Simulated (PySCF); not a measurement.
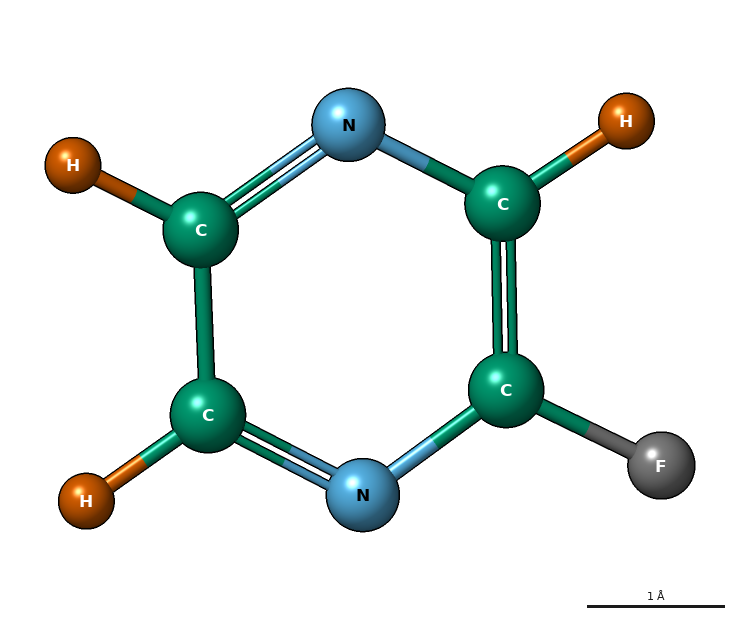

The computed structure is the end point of a PBE0-D3(BJ)/def2-SVP optimisation. No frequency run is at hand to confirm it as a minimum.

Give the formula.

C₄H₃FN₂, 10 atoms: 4 carbon, 3 hydrogen, 1 fluorine and 2 nitrogen.

Describe its rings.

Independent rings (smallest set): 1 of 6 members, 1 of them aromatic.

Cost: the PBE0-D3(BJ)/def2-SVP geometry optimisation behind this (10 atoms in its input) took 51 s (wall time) on one thread (processor not recorded).
